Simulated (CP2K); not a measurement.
**GFN1-xTB run of C2HF2Si (SMILES [C]#C[SiH](F)F)**

Aim: the vertical ionisation energy of C2HF2Si at GFN1-xTB, from 2 runs. 

Program for the calculation: CP2K 2026.2.

12 further runs of the same task are left out: 8 that didn't finish, 4 set aside as unsound or not needed. Runs told in other sessions of the task aren't counted.

### Step 1. Starting point

The species is C2HF2Si (6 atoms), meant as a doublet with charge 0. As SMILES, `[C]#C[SiH](F)F`. The shape is that of a PBE0-D4/def2-TZVP optimisation.

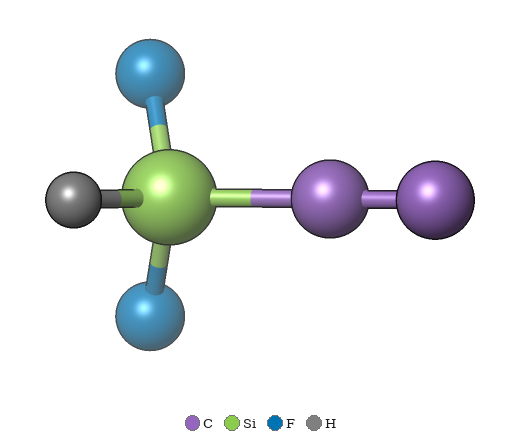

Viewed from a chosen angle; carbon purple, silicon green, fluorine blue, hydrogen grey.

### Step 2. A single-point energy at GFN1-xTB

molecule.xyz reads:

```xyz
6

C      0.858400    -2.085100     1.052200
C      0.445300    -1.082600     0.512900
Si    -0.183000     0.459200    -0.201300
F     -1.479900     0.138200    -1.044000
F      0.904100     1.043400    -1.187100
H     -0.502800     1.463000     0.821300
```

gas.inp reads:

```
&GLOBAL
    PROJECT_NAME gas
    RUN_TYPE ENERGY
    PRINT_LEVEL MEDIUM
&END GLOBAL
&FORCE_EVAL
    METHOD QUICKSTEP
    &DFT
        CHARGE 0
        MULTIPLICITY 2
        UKS T
        &QS
            METHOD XTB
            EPS_DEFAULT 1.0E-10
            &XTB
                GFN_TYPE TBLITE
                &TBLITE
                    METHOD GFN1
                &END TBLITE
                CHECK_ATOMIC_CHARGES F
            &END XTB
        &END QS
        &POISSON
            PERIODIC NONE
            POISSON_SOLVER ANALYTIC
        &END POISSON
        &SCF
            SCF_GUESS ATOMIC
            EPS_SCF 1.0E-07
            MAX_SCF 150
            ADDED_MOS 4
            &DIAGONALIZATION
                ALGORITHM STANDARD
            &END DIAGONALIZATION
            &MIXING
                METHOD DIRECT_P_MIXING
                ALPHA 0.4
            &END MIXING
            &SMEAR ON
                METHOD FERMI_DIRAC
                ELECTRONIC_TEMPERATURE [K] 300
                FIXED_MAGNETIC_MOMENT 1.0
            &END SMEAR
        &END SCF
        &PRINT
            &MOMENTS
                PERIODIC F
                REFERENCE COM
                MAX_MOMENT 1
            &END MOMENTS
            &MO ON
                ENERGIES T
                OCCUPATION_NUMBERS T
                NDIGITS 6
                &EACH
                    QS_SCF 0
                &END EACH
                ADD_LAST NUMERIC
            &END MO
            &HIRSHFELD OFF
            &END HIRSHFELD
        &END PRINT
    &END DFT
    &SUBSYS
        &CELL
            ABC [angstrom] 18.4 19.5 18.2
            PERIODIC NONE
        &END CELL
        &TOPOLOGY
            COORD_FILE_NAME molecule.xyz
            COORD_FILE_FORMAT XYZ
            &CENTER_COORDINATES
            &END CENTER_COORDINATES
        &END TOPOLOGY
    &END SUBSYS
&END FORCE_EVAL
```

The run is started by

```sh
$ OMP_NUM_THREADS=1 cp2k.psmp gas.inp > gas.out
```

The program printed:

```text
CP2K| version string:                                       CP2K version 2026.2
[...]
 GLOBAL| Method name                                                        CP2K
[...]
 GLOBAL| Run type                                                         ENERGY
[...]
                             - Atoms:                                          6
[...]
                             - Spherical basis functions:                     27
[...]
 Number of electrons:                                                         14
[...]
  *** SCF run converged in    19 steps ***
[...]
  Fermi energy:                                                -0.36134247315725
[...]
 TB_DIPOLE| Moment [Debye]          0.02236222       0.18787355       1.55569467
 TB_DIPOLE| Derivative [a.u.]       0.00000000       0.00000000       0.00000000
[...]
 ENERGY| Total FORCE_EVAL ( QS ) energy [hartree]            -16.900002620173034
[...]
```

Run time: 1.1 s. Hardware: 1 thread of Intel Xeon Platinum 8259CL at 2.50GHz (Skylake/Cascade Lake), shared host; peak memory 0.19 GiB.

### Step 3. The singlet cation

molecule.xyz is that of step 2.

job.inp reads:

```
&GLOBAL
  PROJECT job
  RUN_TYPE ENERGY
  PRINT_LEVEL MEDIUM
&END GLOBAL

&FORCE_EVAL
  METHOD Quickstep
  &DFT
    CHARGE 1
    MULTIPLICITY 1
    &QS
      METHOD XTB
      EPS_DEFAULT 1.0E-10
      &XTB
        GFN_TYPE TBLITE
        &TBLITE
          METHOD GFN1
        &END TBLITE
        CHECK_ATOMIC_CHARGES F
      &END XTB
    &END QS
    &POISSON
      PERIODIC NONE
      POISSON_SOLVER ANALYTIC
    &END POISSON
    &SCF
      SCF_GUESS ATOMIC
      EPS_SCF 1.0E-07
      MAX_SCF 150
      ADDED_MOS 4
      &DIAGONALIZATION
        ALGORITHM STANDARD
      &END DIAGONALIZATION
      &MIXING
        METHOD DIRECT_P_MIXING
        ALPHA 0.4
      &END MIXING
      &SMEAR ON
        METHOD FERMI_DIRAC
        ELECTRONIC_TEMPERATURE [K] 300
      &END SMEAR
    &END SCF
    &PRINT
      &MOMENTS
        PERIODIC F
        REFERENCE COM
        MAX_MOMENT 1
      &END MOMENTS
      &MO ON
        ENERGIES T
        OCCUPATION_NUMBERS T
        NDIGITS 6
        &EACH
          QS_SCF 0
        &END EACH
        ADD_LAST NUMERIC
      &END MO
      &HIRSHFELD OFF
      &END HIRSHFELD
    &END PRINT
  &END DFT
  &SUBSYS
    &CELL
      ABC [angstrom] 18.4 19.5 18.2
      PERIODIC NONE
    &END CELL
    &TOPOLOGY
      COORD_FILE_NAME molecule.xyz
      COORD_FILE_FORMAT XYZ
      &CENTER_COORDINATES
      &END CENTER_COORDINATES
    &END TOPOLOGY
  &END SUBSYS
&END FORCE_EVAL
```

The run is started by

```sh
$ OMP_NUM_THREADS=1 cp2k.psmp -i job.inp > job.out 2>&1
```

The program printed:

```text
CP2K| version string:                                       CP2K version 2026.2
[...]
 GLOBAL| Method name                                                        CP2K
[...]
 GLOBAL| Run type                                                         ENERGY
[...]
                             - Atoms:                                          6
[...]
                             - Spherical basis functions:                     27
[...]
 Number of electrons:                                                         26
[...]
  *** SCF run converged in    24 steps ***
[...]
  Fermi energy:                                                -0.69994836511596
[...]
 TB_DIPOLE| Moment [Debye]          0.78832620      -1.33861653       4.65926290
 TB_DIPOLE| Derivative [a.u.]       0.00000000       0.00000000       0.00000000
[...]
 ENERGY| Total FORCE_EVAL ( QS ) energy [hartree]            -16.339815363927304
[...]
```

Wall time 1 s (1 thread of Intel Xeon Platinum 8259CL at 2.50GHz (Skylake/Cascade Lake), shared host); peak memory 0.19 GiB.

### Step 4. What came out

At GFN1-xTB:

| quantity | value |
| --- | --- |
| doublet C2HF2Si: total energy | -16.90000 Eh |
| doublet C2HF2Si: dipole moment (from atomic charges alone) | 1.57 D |
| doublet C2HF2Si: HOMO energy (highest over α and β) | -11.94 eV |
| doublet C2HF2Si: LUMO energy (lowest over α and β) | -10.78 eV |
| doublet C2HF2Si: dispersion energy | -4.50 kJ/mol |
| singlet cation: total energy | -16.33982 Eh |
| singlet cation: HOMO energy | -19.60 eV |
| singlet cation: LUMO energy | -18.49 eV |
| singlet cation: HOMO–LUMO gap | 1.11 eV |
| singlet cation: dispersion energy | -4.50 kJ/mol |
| vertical ionisation energy (to the singlet cation) | 15.243 eV |

**Reading.** Removing an electron at fixed nuclei costs 15.24 eV (352 kcal/mol). Only the singlet of the ionised species was computed; a triplet could lie lower. xTB total energies overstate such differences by several eV unless an empirical shift is taken off; none is applied here. The dipole (doublet C2HF2Si) comes from point charges on the atoms alone, without atomic dipoles, so it is partial.
